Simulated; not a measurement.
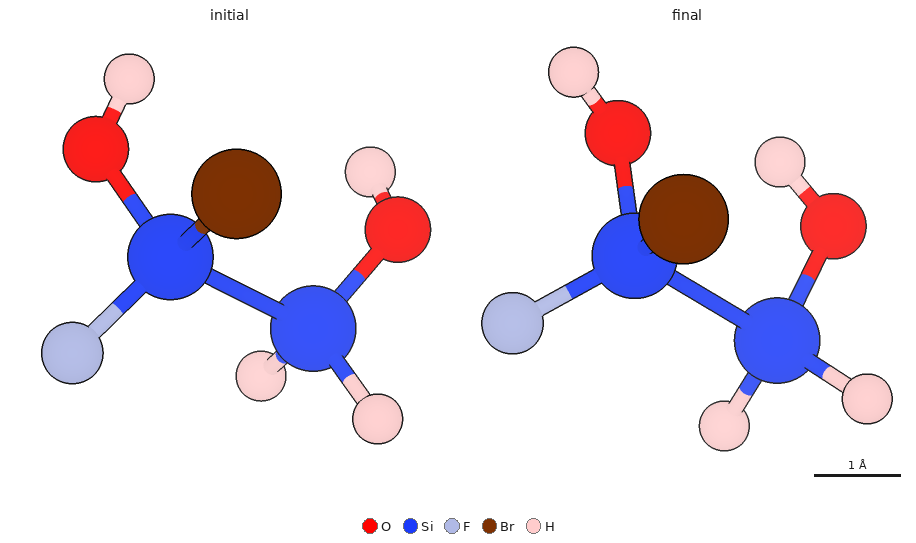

The structure of Si₂H₄O₂BrF before (left) and after (right) a relaxation, at one scale.

A ball-and-stick model, seen from a free direction.

The run was meant to prepare an end point of a later path (torsion) calculation, from a guessed geometry; whether the relaxed structure still is that end point isn't judged here.

All numbers below come from an electronic-structure code, RKS PBE-D4/def2-SVP. (no spin polarisation; force threshold 0.015 eV/Å; at most 40 steps)

> Summarise the run.

Over 29 accepted moves (34 points after the start) the energy falls by 9.42 kcal/mol. The largest force component goes from 2 to 0.014 eV/Å. The line search rejected the trial steps at points 7, 10, 18, 23, 28 of the run, counted from 0. The forces were under the threshold at step 30 (counted from 0), but the run went on from there. The largest move after the best rigid fit is that of an O atom, 0.82 Å. Largest moves by element: O 0.82 Å, H 0.65 Å, F 0.51 Å, Br 0.34 Å, Si 0.16 Å. Among the contacts that change: O–Si 1.612 → 1.684 Å, H–O 0.922 → 0.975 Å, Si–Si 2.318 → 2.350 Å, H–Si 1.476 → 1.507 Å. Among the angles between lasting bonds that change: Si–Si–O 114.6° → 99.3°, O–Si–Si 112.0° → 101.7°, Si–O–H 120.1° → 111.0°. Among other motions, groups turn about O–Si by about 100°, O–Si by about 45°, Si–Si by about 35°.

The PBE-D4/def2-SVP relaxation behind this (10 atoms in its input) needed 1.8 min of wall time on 2 threads of Arm Neoverse V1, with a peak memory of 0.18 GiB. The command was `dft run input.yaml --threads 2 --pin off --max-ram 3072MiB --backend cpu --events-out ev --progress --plain --runs-dir out`. The host was shared, so the time is rough. The program was a development build.
